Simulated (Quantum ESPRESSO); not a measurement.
# TePb (Fm-3m): phonons against volume

Wanted: mode Grüneisen parameters of TePb and a free-energy fit over volumes.

Program: Quantum ESPRESSO 7.5. Level of theory: DFT LDA, scalar-relativistic, plane waves, PseudoDojo norm-conserving pseudopotentials. Results are calculated unless marked as measured.

### 1. The structure

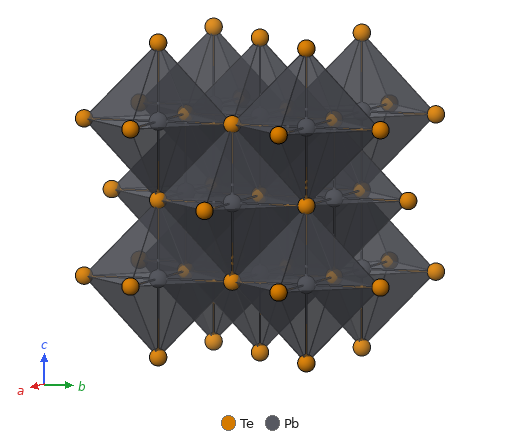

Start, viewed slightly off an axis; tellurium orange, lead dark grey. This picture shows the conventional cell, with its axes. Some periodic images of atoms are drawn too.

### 2. A first coarse run

Before spending time, one coarse run tells the gap and the pressure of the starting cell.

Input file probe.in:

```
&control
   calculation = 'scf'
   prefix = 'x'
   outdir = './tmp'
   pseudo_dir = './pseudo'
   tprnfor = .true.
   tstress = .true.
   verbosity = 'high'
/
&system
   ibrav = 0
   nat = 2
   ntyp = 2
   ecutwfc = 82.0
   occupations = 'smearing'
   smearing = 'gaussian'
   degauss = 0.01
/
&electrons
   conv_thr = 1.0d-07
   mixing_beta = 0.7
   electron_maxstep = 100
/
ATOMIC_SPECIES
 Te    127.6000  Te.upf
 Pb    207.2000  Pb.upf
CELL_PARAMETERS angstrom
     0.000000000    3.231000000    3.231000000
     3.231000000    0.000000000    3.231000000
     3.231000000    3.231000000    0.000000000
ATOMIC_POSITIONS crystal
 Te     0.500000000   0.500000000   0.500000000
 Pb     0.000000000   0.000000000   0.000000000
K_POINTS automatic
 6 6 6 0 0 0
```

The run is started by

```bash
OMP_NUM_THREADS=1 mpirun -n 4 pw.x -nk 4 -in probe.in > probe.out
```

The log of the run:

```text
Program PWSCF v.7.5

     This program is part of the open-source Quantum ESPRESSO suite
     for quantum simulation of materials; please cite
         "P. Giannozzi et al., J. Phys.:Condens. Matter 21 395502 (2009);
         "P. Giannozzi et al., J. Phys.:Condens. Matter 29 465901 (2017);
         "P. Giannozzi et al., J. Chem. Phys. 152 154105 (2020);
     in publications or presentations arising from this work. More details at

     Message from routine setup:
     using ibrav=0 with symmetry is DISCOURAGED, use correct ibrav instead

     G-vector sticks info
     --------------------
     sticks:   dense  smooth     PW     G-vecs:    dense   smooth      PW
     Sum        1675    1675    499                45671    45671    6975

     Using Slab Decomposition

     bravais-lattice index     =            0
     lattice parameter (alat)  =       8.6348  a.u.
     unit-cell volume          =     455.2369 (a.u.)^3
     number of atoms/cell      =            2
     number of atomic types    =            2
     number of electrons       =        30.00
     number of Kohn-Sham states=           19
     kinetic-energy cutoff     =      82.0000  Ry
     charge density cutoff     =     328.0000  Ry
     scf convergence threshold =      1.0E-07
     mixing beta               =       0.7000
     number of iterations used =            8  plain     mixing
     Exchange-correlation= SLA  PW   NOGX NOGC
                           (   1   4   0   0   0   0   0)

     celldm(1)=   8.634771  celldm(2)=   0.000000  celldm(3)=   0.000000
     celldm(4)=   0.000000  celldm(5)=   0.000000  celldm(6)=   0.000000

     crystal axes: (cart. coord. in units of alat)
               a(1) = (   0.000000   0.707107   0.707107 )
               a(2) = (   0.707107   0.000000   0.707107 )
               a(3) = (   0.707107   0.707107   0.000000 )

     reciprocal axes: (cart. coord. in units 2 pi/alat)
               b(1) = ( -0.707107  0.707107  0.707107 )
               b(2) = (  0.707107 -0.707107  0.707107 )
               b(3) = (  0.707107  0.707107 -0.707107 )

     PseudoPot. # 1 for Te read from file:
     ./pseudo/Te.upf
     Pseudo is Norm-conserving + core correction, Zval = 16.0
     Using radial grid of 1278 points,  6 beta functions with:
                l(1) =   0
                l(2) =   0
                l(3) =   1
                l(4) =   1
                l(5) =   2
                l(6) =   2

     PseudoPot. # 2 for Pb read from file:
     ./pseudo/Pb.upf
     Pseudo is Norm-conserving + core correction, Zval = 14.0
     Using radial grid of 1638 points,  6 beta functions with:
                l(1) =   0
                l(2) =   0
                l(3) =   1
                l(4) =   1
                l(5) =   2
                l(6) =   2

     atomic species   valence    mass     pseudopotential
     Te               16.00   127.60000     Te( 1.00)
     Pb               14.00   207.20000     Pb( 1.00)

     48 Sym. Ops., with inversion, found

                                    s                        frac. trans.

      isym =  1     identity

 cryst.   s( 1) = (     1          0          0      )
                  (     0          1          0      )
                  (     0          0          1      )

 cart.    s( 1) = (  1.0000000 -0.0000000  0.0000000 )
                  ( -0.0000000  1.0000000  0.0000000 )
                  ( -0.0000000  0.0000000  1.0000000 )

      isym =  2     180 deg rotation - cart. axis [0,0,1]

 cryst.   s( 2) = (     0          1         -1      )
                  (     1          0         -1      )
                  (     0          0         -1      )

 cart.    s( 2) = ( -1.0000000  0.0000000  0.0000000 )
                  (  0.0000000 -1.0000000  0.0000000 )
                  (  0.0000000 -0.0000000  1.0000000 )

      isym =  3     180 deg rotation - cart. axis [0,1,0]

 cryst.   s( 3) = (     0         -1          1      )
                  (     0         -1          0      )
                  (     1         -1          0      )

 cart.    s( 3) = ( -1.0000000 -0.0000000 -0.0000000 )
                  (  0.0000000  1.0000000 -0.0000000 )
                  (  0.0000000  0.0000000 -1.0000000 )

      isym =  4     180 deg rotation - cart. axis [1,0,0]

 cryst.   s( 4) = (    -1          0          0      )
                  (    -1          0          1      )
                  (    -1          1          0      )

 cart.    s( 4) = (  1.0000000  0.0000000 -0.0000000 )
                  ( -0.0000000 -1.0000000 -0.0000000 )
                  ( -0.0000000 -0.0000000 -1.0000000 )

      isym =  5     180 deg rotation - cart. axis [1,1,0]

 cryst.   s( 5) = (    -1          0          1      )
[...]
cart.    s( 5) = ( -0.0000000  1.0000000 -0.0000000 )
[...]
isym =  6     180 deg rotation - cart. axis [1,-1,0]

 cryst.   s( 6) = (     0         -1          0      )
[...]
cart.    s( 6) = (  0.0000000 -1.0000000 -0.0000000 )
[...]
isym =  7      90 deg rotation - cart. axis [0,0,-1]

 cryst.   s( 7) = (     0          1          0      )
[...]
cart.    s( 7) = (  0.0000000  1.0000000  0.0000000 )
[...]
isym =  8      90 deg rotation - cart. axis [0,0,1]

 cryst.   s( 8) = (     1          0         -1      )
[...]
cart.    s( 8) = ( -0.0000000 -1.0000000  0.0000000 )
[...]
isym =  9     180 deg rotation - cart. axis [1,0,1]

 cryst.   s( 9) = (    -1          1          0      )
[...]
cart.    s( 9) = (  0.0000000  0.0000000  1.0000000 )
[...]
isym = 10     180 deg rotation - cart. axis [-1,0,1]

 cryst.   s(10) = (     0          0         -1      )
[...]
cart.    s(10) = ( -0.0000000  0.0000000 -1.0000000 )
[...]
isym = 11      90 deg rotation - cart. axis [0,1,0]

 cryst.   s(11) = (     0          0          1      )
[...]
cart.    s(11) = ( -0.0000000 -0.0000000  1.0000000 )
[...]
isym = 12      90 deg rotation - cart. axis [0,-1,0]

 cryst.   s(12) = (     1         -1          0      )
[...]
cart.    s(12) = (  0.0000000 -0.0000000 -1.0000000 )
[...]
isym = 13     180 deg rotation - cart. axis [0,1,1]

 cryst.   s(13) = (     1          0          0      )
[...]
cart.    s(13) = ( -1.0000000  0.0000000 -0.0000000 )
[...]
1.0000   1.0000   1.0000   1.0000   1.0000   1.0000   1.0000   0.0000
     0.0000   0.0000   0.0000

          k = 0.1179 0.1179-0.1179 (  5744 PWs)   bands (ev):

   -27.3844 -27.3844 -27.3785 -27.3784 -27.3784  -7.9229  -7.9229  -7.9064
    -7.9032  -7.9032  -3.1502   2.2377   7.4416   7.4416   7.7311  11.5262
    11.7865  11.7865  14.3785

     occupation numbers
     1.0000   1.0000   1.0000   1.0000   1.0000   1.0000   1.0000   1.0000
     1.0000   1.0000   1.0000   1.0000   1.0000   1.0000   1.0000   0.0000
     0.0000   0.0000   0.0000

          k = 0.2357 0.2357-0.2357 (  5714 PWs)   bands (ev):

   -27.3843 -27.3843 -27.3783 -27.3782 -27.3782  -7.9310  -7.9310  -7.9054
    -7.8944  -7.8944  -2.5085   0.8727   7.6596   7.6596   8.2833  10.0784
    10.4976  10.4976  15.3074

     occupation numbers
     1.0000   1.0000   1.0000   1.0000   1.0000   1.0000   1.0000   1.0000
     1.0000   1.0000   1.0000   1.0000   1.0000   1.0000   1.0000   0.0000
     0.0000   0.0000   0.0000

          k =-0.3536-0.3536 0.3536 (  5696 PWs)   bands (ev):

   -27.3843 -27.3843 -27.3783 -27.3781 -27.3781  -7.9353  -7.9353  -7.9050
    -7.8898  -7.8898  -1.9594   0.0220   7.8396   7.8396   8.6747   9.3301
     9.9110   9.9110  17.0410

     occupation numbers
     1.0000   1.0000   1.0000   1.0000   1.0000   1.0000   1.0000   1.0000
     1.0000   1.0000   1.0000   1.0000   1.0000   1.0000   0.9997   0.0003
     0.0000   0.0000   0.0000

          k = 0.2357 0.0000-0.0000 (  5753 PWs)   bands (ev):

[...]
12.8369  12.8369  13.3620

     occupation numbers
[...]
0.0000   0.0000   0.0000

          k = 0.3536 0.1179-0.1179 (  5716 PWs)   bands (ev):

[...]
12.0907  12.2223  13.5796

     occupation numbers
[...]
0.0000   0.0000   0.0000

          k =-0.2357-0.4714 0.4714 (  5698 PWs)   bands (ev):

[...]
11.1108  11.9102  15.0268

     occupation numbers
[...]
0.0000   0.0000   0.0000

          k =-0.1179-0.3536 0.3536 (  5710 PWs)   bands (ev):

[...]
10.2950  12.6006  15.5345

     occupation numbers
[...]
0.0000   0.0000   0.0000

          k = 0.0000-0.2357 0.2357 (  5727 PWs)   bands (ev):

[...]
occupation numbers
[...]
k = 0.4714 0.0000-0.0000 (  5714 PWs)   bands (ev):

[...]
occupation numbers
[...]
k =-0.1179-0.5893 0.5893 (  5702 PWs)   bands (ev):

[...]
occupation numbers
[...]
k =-0.0000-0.4714 0.4714 (  5700 PWs)   bands (ev):

[...]
occupation numbers
[...]
k =-0.7071 0.0000 0.0000 (  5706 PWs)   bands (ev):

[...]
occupation numbers
[...]
k =-0.2357-0.4714 0.7071 (  5693 PWs)   bands (ev):

[...]
occupation numbers
[...]
k =-0.1179-0.3536 0.5893 (  5706 PWs)   bands (ev):

   -27.3845 -27.3842 -27.3782 -27.3782 -27.3778  -7.9579  -7.9248  -7.9000
    -7.8975  -7.8842  -1.6668   0.4320   5.3793   5.4885   8.2938  10.1105
[...]
occupation numbers
     1.0000   1.0000   1.0000   1.0000   1.0000   1.0000   1.0000   1.0000
     1.0000   1.0000   1.0000   1.0000   1.0000   1.0000   1.0000   0.0000
[...]
k =-0.7071 0.2357 0.0000 (  5710 PWs)   bands (ev):

   -27.3846 -27.3841 -27.3785 -27.3779 -27.3777  -7.9715  -7.9174  -7.9086
    -7.8903  -7.8806  -1.6017   0.7648   4.5312   5.3562   7.4398  11.4287
[...]
occupation numbers
     1.0000   1.0000   1.0000   1.0000   1.0000   1.0000   1.0000   1.0000
     1.0000   1.0000   1.0000   1.0000   1.0000   1.0000   1.0000   0.0000
[...]
the Fermi energy is     9.0024 ev

!    total energy              =    -349.83945410 Ry
     estimated scf accuracy    <       0.00000010 Ry
     smearing contrib. (-TS)   =      -0.00000063 Ry
     internal energy E=F+TS    =    -349.83945346 Ry

     The total energy is F=E-TS. E is the sum of the following terms:
     one-electron contribution =    -133.91399232 Ry
     hartree contribution      =      81.75397954 Ry
     xc contribution           =     -87.99374966 Ry
     ewald contribution        =    -209.68569103 Ry

     convergence has been achieved in   6 iterations

     Forces acting on atoms (cartesian axes, Ry/au):

     atom    1 type  1   force =    -0.00000000    0.00000000   -0.00000000
     atom    2 type  2   force =     0.00000000   -0.00000000   -0.00000000
     The non-local contrib.  to forces
     atom    1 type  1   force =     0.00000000    0.00000000   -0.00000000
     atom    2 type  2   force =     0.00000000    0.00000000    0.00000000
     The ionic contribution  to forces
     atom    1 type  1   force =    -0.00000000    0.00000000   -0.00000000
     atom    2 type  2   force =    -0.00000000   -0.00000000   -0.00000000
     The local contribution  to forces
     atom    1 type  1   force =     0.00000000    0.00000000    0.00000000
     atom    2 type  2   force =     0.00000000    0.00000000    0.00000000
     The core correction contribution to forces
     atom    1 type  1   force =     0.00000000    0.00000000    0.00000000
     atom    2 type  2   force =    -0.00000000   -0.00000000    0.00000000
     The Hubbard contrib.    to forces
     atom    1 type  1   force =     0.00000000    0.00000000    0.00000000
     atom    2 type  2   force =     0.00000000    0.00000000    0.00000000
     The SCF correction term to forces
     atom    1 type  1   force =    -0.00000000    0.00000000   -0.00000000
     atom    2 type  2   force =     0.00000000   -0.00000000    0.00000000

     Total force =     0.000000     Total SCF correction =     0.000000

     Computing stress (Cartesian axis) and pressure

          total   stress  (Ry/bohr**3)                   (kbar)     P=      -17.07
  -0.00011602  -0.00000000  -0.00000000          -17.07       -0.00       -0.00
  -0.00000000  -0.00011602  -0.00000000           -0.00      -17.07       -0.00
  -0.00000000  -0.00000000  -0.00011602           -0.00       -0.00      -17.07

     kinetic stress (kbar)  39291.89      0.00      0.00
[...]
local   stress (kbar)    889.14      0.00      0.00
[...]
nonloc. stress (kbar) -20670.79     -0.00     -0.00
[...]
hartree stress (kbar)   8805.98      0.00      0.00
[...]
exc-cor stress (kbar)  11389.09      0.00      0.00
[...]
corecor stress (kbar) -17136.45     -0.00      0.00
[...]
ewald   stress (kbar) -22585.92      0.00      0.00
[...]
hubbard stress (kbar)      0.00      0.00      0.00
[...]
DFT-D   stress (kbar)      0.00      0.00      0.00
[...]
XDM     stress (kbar)      0.00      0.00      0.00
[...]
dft-nl  stress (kbar)      0.00      0.00      0.00
                                0.00      0.00      0.00
                                0.00      0.00      0.00

     TS-vdW  stress (kbar)      0.00      0.00      0.00
                                0.00      0.00      0.00
                                0.00      0.00      0.00

     MDB     stress (kbar)      0.00      0.00      0.00
                                0.00      0.00      0.00
                                0.00      0.00      0.00

     3D-RISM stress (kbar)      0.00      0.00      0.00
                                0.00      0.00      0.00
                                0.00      0.00      0.00

     Writing all to output data dir ./tmp/x.save/ :
     XML data file, charge density, pseudopotentials, collected wavefunctions

   JOB DONE.
```

Run time: 7.2 s. Hardware: 4 MPI ranks of Arm Neoverse V1, shared host.

This step gave:

```
volume per atom   : 33.73 Å³
pressure          : -1.707 GPa
gap on the k-mesh : 0.6554 eV
```

The start is under -1.7 GPa at this level and looks like an insulator or semiconductor on this mesh.

[end of part 1 of 8]

[Logs are printed without paths, hosts, clocks, repeated set-up lines and the standing remarks that a program may print on its own settings, such as how far it seeks lower states.]

[Hosts, paths, dates, database ids (printed as entryN), source tags and the programs' standing remarks are cut or masked in the printed files.]

[A step with changed settings may run another functional than the one named; its input shows which.]

[Of the runs on displaced cells, only some may be shown.]
